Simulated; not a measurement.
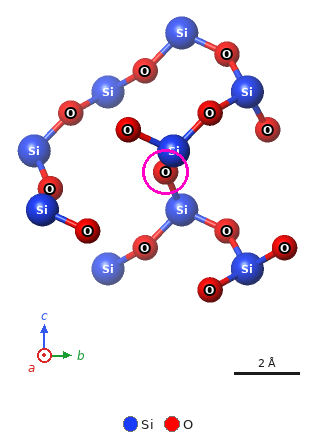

Perfect SiO2. Style: ball-and-stick. Shown: the atoms within 4.6 Å of one point, in a slice 4.2 Å thick across the line of sight, along the a axis.

Theory: DFT, PBEsol, PAW, plane waves. Set-up: plane-wave cutoff 420 eV; k-point mesh 1 × 1 × 1; mesh shifted by (0.25, 0.25, 0.25); no spin polarisation. Fermi-Dirac smearing of 0.01 eV. A uniform background neutralises the charged cell. The axes drawn are those of the host's conventional cell.

An oxygen atom is replaced by arsenic at the ringed place, in charge state −1. The supercell has 162 sites, and the atoms are relaxed at the host's cell.

> Predict the relaxed surroundings of the defect.

In the host the O atom has 2 Si at 1.62 Å; the As atom ends with 2 Si at 2.19 to 2.21 Å. Of the host's atoms, an oxygen atom moves furthest from its site, by 0.63 Å. The As atom itself moves 0.85 Å from where it was put.

The relaxed defect, seen from the same direction:

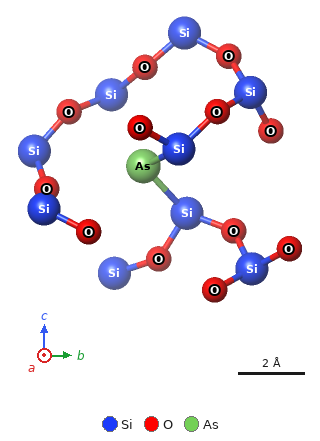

Limits of the set-up: the cell is charged, on a uniform background, and energies carry no finite-size correction.

Timing: the PBEsol relaxation behind this (162 atoms in its input) took 30 s on one NVIDIA GB300 GPU, with 8 threads of Arm Neoverse V2. Command: `dft run in.yaml --threads 8 --pin off --max-ram 118750MiB --runs-dir r --events-out ev --progress --plain --backend cuda --devices 0,`. The machine was shared, and the program was a development build.
